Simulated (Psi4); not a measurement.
# Field calculation, with input and output: SiF2

- system: SiF2, SMILES F[Si]F
- method: MP4(SDQ)/6-311G**, RHF, in an applied electric field (Psi4 1.11)

The geometry comes from this level: GFN2-xTB.

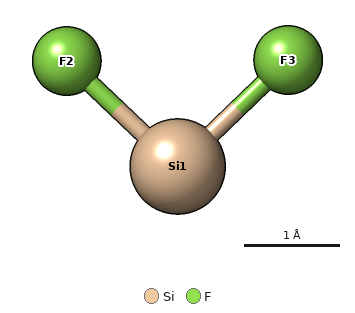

Figure 1. The structure (ball-and-stick view, seen on its broad side; atoms are numbered from 1 in the order of the input). Bond lengths as drawn: F–Si 1.62 Å.

## Key numbers

| quantity | value |
| --- | --- |
| outcome | converged |
| total energy | −488.611788 hartree |
| SCF energy | −487.952446 hartree |
| MP2 energy | −488.602203 hartree |
| correlation energy | −0.659342 hartree |
| basis functions | 62 |
| HOMO of the SCF reference | −11.41 eV |
| LUMO of the SCF reference | 0.84 eV |
| hardware | 1 thread of Intel Xeon (Granite Rapids), 192 GiB of memory available, shared host |
| wall time | 3.3 s |
| peak memory | 0.3 GiB |

## Remarks

Settings chosen away from the usual ones: cachelevel set to 1.

## Input file (run.py)
```python
import psi4

psi4.set_memory(1600000000)
psi4.set_num_threads(1)
psi4.set_output_file('f2si.out', False)

with open('f2si.xyz') as f:
    atoms = ''.join(f.readlines()[2:])
mol = psi4.geometry('0 1\n' + atoms + 'symmetry c1\nno_reorient\nno_com')

options = {'basis': '6-311G**', 'scf_type': 'direct', 'perturb_h': True, 'perturb_with': 'dipole', 'perturb_dipole': [0.01, 0.0, 0.0], 'cachelevel': 1}
psi4.set_options(options)

energy_value = psi4.energy("mp4(sdq)")
print(f'total energy {energy_value:.8f} hartree = {energy_value * 27.211386:.5f} eV')
```

## File f2si.xyz
```
3
F2Si
Si     0.004220    -0.007680    -0.744810
F      1.165930    -0.017340     0.380560
F     -1.170150     0.025020     0.364240
```

Command:
```bash
python run.py
```

## Output
```
Psi4 1.11 release

   => Loading Basis Set <=

    Name: 6-311G**
    Role: ORBITAL
    Keyword: BASIS

         ---------------------------------------------------------
                                   SCF
                              RHF Reference
                        1 Threads,   1525 MiB Core
         ---------------------------------------------------------

  ==> Geometry <==

    Molecular point group: c1
    Full point group: C1

    Geometry (in Angstrom), charge = 0, multiplicity = 1:

       Center              X                  Y                   Z               Mass
    ------------   -----------------  -----------------  -----------------  -----------------
         SI           0.004220000000    -0.007680000000    -0.744810000000    27.976926534650
         F            1.165930000000    -0.017340000000     0.380560000000    18.998403162730
         F           -1.170150000000     0.025020000000     0.364240000000    18.998403162730

  Running in c1 symmetry.

  Rotational constants: A =      0.81076  B =      0.32506  C =      0.23203 [cm^-1]
  Rotational constants: A =  24306.09880  B =   9745.19060  C =   6956.19959 [MHz]
  Nuclear repulsion =  100.838627859226534

  Charge       = 0
  Multiplicity = 1
  Electrons    = 32
  Nalpha       = 16
  Nbeta        = 16

  ==> Algorithm <==

  SCF Algorithm Type is DIRECT.
  DIIS enabled.
  MOM disabled.
  Fractional occupation disabled.
  Guess Type is SAD.
  Energy threshold   = 1.00e-08
  Density threshold  = 1.00e-08
  Integral threshold = 1.00e-12

  ==> Primary Basis <==

  Basis Set: 6-311G**
    Blend: 6-311G**
    Number of shells: 28
    Number of basis functions: 62
    Number of Cartesian functions: 65
    Spherical Harmonics?: true
    Max angular momentum: 2

   => Loading Basis Set <=

    Name: (6-311G** AUX)
    Role: JKFIT
    Keyword: DF_BASIS_SCF

  Starting with a DF guess...

  ==> Integral Setup <==

  DFHelper Memory: AOs need 0.009 GiB; user supplied 1.118 GiB.
  SCF_SUBTYPE=INCORE selected. In-core MEM_DF algorithm will be used.
  Using in-core AOs.

  ==> MemDFJK: Density-Fitted J/K Matrices <==

    J tasked:                   Yes
    K tasked:                   Yes
    wK tasked:                   No
    Memory [MiB]:              1144
    Algorithm:                 Core
    Schwarz Cutoff:           1E-12
    Mask sparsity (%):       2.8616
    Fitting Condition:        1E-10

   => Auxiliary Basis Set <=

  Basis Set: (6-311G** AUX)
    Blend: CC-PVTZ-JKFIT
    Number of shells: 87
    Number of basis functions: 279
    Number of Cartesian functions: 337
    Spherical Harmonics?: true
    Max angular momentum: 4

  Perturbing V by 0.010000 mu(x).
  Minimum eigenvalue in the overlap matrix is 3.0537243292E-02.
  Reciprocal condition number of the overlap matrix is 8.3734519229E-03.
    Using symmetric orthogonalization.

  ==> Pre-Iterations <==

  SCF Guess: Superposition of Atomic Densities via on-the-fly atomic UHF (no occupation information).

   -------------------------
    Irrep   Nso     Nmo
   -------------------------
     A         62      62
   -------------------------
    Total      62      62
   -------------------------

  ==> Iterations <==

                           Total Energy        Delta E     RMS |[F,P]|

   @DF-RHF iter SAD:  -486.97921439657870   -4.86979e+02   0.00000e+00
   @DF-RHF iter   1:  -487.89074280861871   -9.11528e-01   7.12528e-03 ADIIS/DIIS
   @DF-RHF iter   2:  -487.92953540915983   -3.87926e-02   4.76209e-03 ADIIS/DIIS
   @DF-RHF iter   3:  -487.95208383744517   -2.25484e-02   3.13794e-04 ADIIS/DIIS
   @DF-RHF iter   4:  -487.95227008863890   -1.86251e-04   7.64452e-05 DIIS
   @DF-RHF iter   5:  -487.95228881183499   -1.87232e-05   2.07474e-05 DIIS
   @DF-RHF iter   6:  -487.95229032916279   -1.51733e-06   9.07350e-06 DIIS
   @DF-RHF iter   7:  -487.95229053619698   -2.07034e-07   2.37613e-06 DIIS
   @DF-RHF iter   8:  -487.95229055235245   -1.61555e-08   3.57976e-07 DIIS
   @DF-RHF iter   9:  -487.95229055279231   -4.39854e-10   8.50296e-08 DIIS
   @DF-RHF iter  10:  -487.95229055282135   -2.90470e-11   1.67058e-08 DIIS
   @DF-RHF iter  11:  -487.95229055282238   -1.02318e-12   3.36738e-09 DIIS

  DF guess converged.

  ==> DirectJK: Integral-Direct J/K Matrices <==

    J tasked:                  Yes
    K tasked:                  Yes
    wK tasked:                  No
    Integrals threads:           1
    Screening Type:           CSAM
    Screening Cutoff:        1E-12
    Incremental Fock:           No

   @RHF iter  12:  -487.95244548552341   -4.87952e+02   5.89735e-06 DIIS
   @RHF iter  13:  -487.95244556669041   -8.11670e-08   1.74648e-06 DIIS
   @RHF iter  14:  -487.95244557089438   -4.20397e-09   9.25182e-07 DIIS
   @RHF iter  15:  -487.95244557189335   -9.98966e-10   1.24083e-07 DIIS
   @RHF iter  16:  -487.95244557194889   -5.55360e-11   3.93288e-08 DIIS
   @RHF iter  17:  -487.95244557195616   -7.27596e-12   1.02778e-08 DIIS
   @RHF iter  18:  -487.95244557195610    5.68434e-14   3.94068e-09 DIIS
  Energy and wave function converged.

  ==> Post-Iterations <==

    Orbital Energies [Eh]
    ---------------------

    Doubly Occupied:

       1A    -68.878540     2A    -26.292953     3A    -26.274471
       4A     -6.216925     5A     -4.320008     6A     -4.318721
       7A     -4.318550     8A     -1.607649     9A     -1.570034
      10A     -0.786941    11A     -0.704091    12A     -0.690442
      13A     -0.679044    14A     -0.636297    15A     -0.619292
      16A     -0.419439

    Virtual:

      17A      0.030995    18A      0.108036    19A      0.161392
      20A      0.262700    21A      0.315647    22A      0.349929
      23A      0.471170    24A      0.794411    25A      0.797025
      26A      0.825102    27A      0.951599    28A      1.117330
      29A      1.215611    30A      1.293597    31A      1.311324
      32A      1.312225    33A      1.317926    34A      1.328512
      35A      1.345288    36A      1.359277    37A      1.450091
      38A      1.898006    39A      1.942767    40A      4.202897
      41A      4.203790    42A      4.206567    43A      4.221871
      44A      4.229355    45A      4.246582    46A      4.284201
      47A      4.335003    48A      4.455556    49A      4.649296
      50A      5.931076    51A      6.641796    52A      6.677955
      53A      6.700775    54A      6.737976    55A      6.755450
      56A      6.849162    57A     12.014338    58A     12.127430
      59A     12.137315    60A     68.660838    61A     68.695187
      62A    143.586354

    Final Occupation by Irrep:
              A
    DOCC [    16 ]
    NA   [    16 ]
    NB   [    16 ]

  @RHF Final Energy:  -487.95244557195610

   => Energetics <=

    Nuclear Repulsion Energy =            100.8386278592265342
    One-Electron Energy =                -880.9153548678202696
    Two-Electron Energy =                 292.1242814366376024
    Total Energy =                       -487.9524455719561047

Computation Completed

Properties will be evaluated at   0.000000,   0.000000,   0.000000 [a0]

Properties computed using the SCF density matrix

 Multipole Moments:

 ------------------------------------------------------------------------------------
     Multipole            Electronic (a.u.)      Nuclear  (a.u.)        Total (a.u.)
 ------------------------------------------------------------------------------------

 L = 1.  Multiply by 2.5417464519 to convert [e a0] to [Debye]
 Dipole X            :         -0.2703177            0.0398732           -0.2304445
 Dipole Y            :          0.0640691           -0.0725655           -0.0084964
 Dipole Z            :          6.1973745           -7.0376047           -0.8402301
 Magnitude           :                                                    0.8712999

 ------------------------------------------------------------------------------------

	total time  =          2 seconds =       0.03 minutes
 MINTS: Wrapper to libmints.

   Calculation information:
      Number of threads:                 1
      Number of atoms:                   3
      Number of AO shells:              28
      Number of SO shells:              28
      Number of primitives:             57
      Number of atomic orbitals:        65
      Number of basis functions:        62

      Number of irreps:                  1
      Integral cutoff                 1.00e-12
      Number of functions per irrep: [  62 ]

 OEINTS: Overlap, kinetic, potential, dipole, and quadrupole integrals
         stored in file 35.

      Computing two-electron integrals...done
      Computed 1576500 non-zero two-electron integrals.
        Stored in file 33.

        ==> Transform all two-electron integrals <==

	Presorting SO-basis two-electron integrals.
	Sorting File: SO Ints (nn|nn) nbuckets = 1
	Constructing frozen core operators
	Starting first half-transformation.
	Sorting half-transformed integrals.
	First half integral transformation complete.
	Starting second half-transformation.
	Two-electron integral transformation complete.

	total time  =          0 seconds =       0.00 minutes

        **********************************************************
        *                                                        *
        *                   CCSD Integral Sort                   *
        *                                                        *
        **********************************************************

        CC integral sort will use                     53.49 mb

        Number of (ab|cd) temporary files:                2
        Number of (ab|ci) temporary files:                3
        Starting temporary file number:                 270

        Initial sort........done.

        Sort (IJ|KL)........done.
        Sort (IJ|KA) 1/2....done.
        Sort (IJ|KA) 2/2....done.
        Sort (IA|JB)........done.
        Sort (IJ|AB)........done.
        Sort (IA|BC) 1/3....done.
        Sort (IA|BC) 2/3....done.
        Sort (IA|BC) 3/3....done.
        Sort (AB|CD) 1/2....done.
        Sort (AB|CD) 2/2....done.

	total time  =          0 seconds =       0.00 minutes

        *****************************************************
        *                                                   *
        *                        MP4                        *
        *                                                   *
        *****************************************************

  ==> Input parameters <==

        Freeze core orbitals?                  no
        Use frozen natural orbitals?           no
        r_convergence:                  1.000e-07
        e_convergence:                  1.000e-06
        Number of DIIS vectors:                 8
        Number of frozen core orbitals:         0
        Number of active occupied orbitals:    16
        Number of active virtual orbitals:     46
        Number of frozen virtual orbitals:      0

  ==> Memory <==

        available memory =                           1525.88 mb
        minimum memory requirements for QCISD =        12.45 mb

  ==> Define tiling <==

        v(ab,cd) diagrams will be evaluated in   1 blocks.
        v(ab,ci) diagrams will be evaluated in   1 blocks over ov2.
        v(ab,ci) diagrams will be evaluated in   1 blocks over ov.

  Allocate cpu memory (    24.34 mb).....done.
  Initialize cpu memory..................done.

  ==> MP4(SDQ) <==

        1st-order doubles amplitudes...............done.
        MP2 energy.................................done.
        MP3 energy.................................done.
        2nd-order singles and doubles amplitudes...done.
        MP4(SD)....................................done.
        MP4(Q).....................................done.

        OS MP2 correlation energy:            -0.481067290929
        SS MP2 correlation energy:            -0.168689840936
        MP2 correlation energy:               -0.649757131865
      * MP2 total energy:                   -488.602202703821

        OS MP2.5 correlation energy:          -0.487293243070
        SS MP2.5 correlation energy:          -0.160524390683
        MP2.5 correlation energy:             -0.647817633753
      * MP2.5 total energy:                 -488.600263205709

        OS MP3 correlation energy:            -0.493519195210
        SS MP3 correlation energy:            -0.152358940431
        MP3 correlation energy:               -0.645878135641
      * MP3 total energy:                   -488.598323707597

        OS MP4(SDQ) correlation energy:       -0.505862900537
        SS MP4(SDQ) correlation energy:       -0.150043242194
        MP4(SDQ) correlation energy:          -0.659341944087
      * MP4(SDQ) total energy:              -488.611787516043

	total time  =          1 seconds =       0.02 minutes
```

## Standard output
```
total energy -488.61178752 hartree = -13295.80395 eV
```

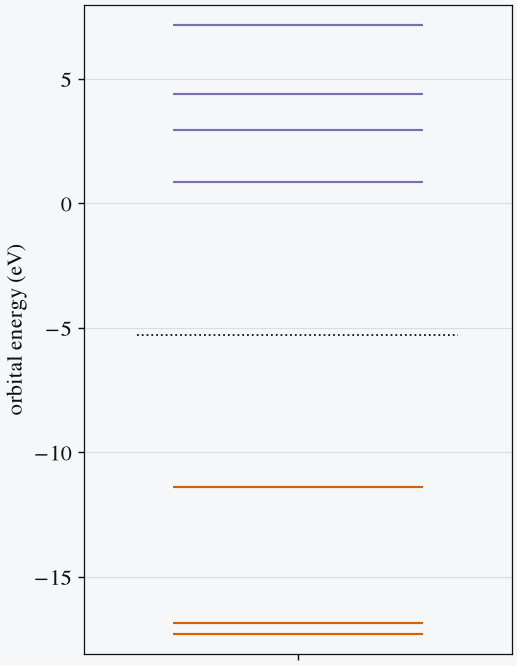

Figure 2. Orbital energies near the frontier (SCF reference); the dotted line parts filled from empty levels, and levels within 0.02 eV of each other stand side by side. Highest filled −11.41 eV, lowest empty 0.84 eV, 12.25 eV apart.
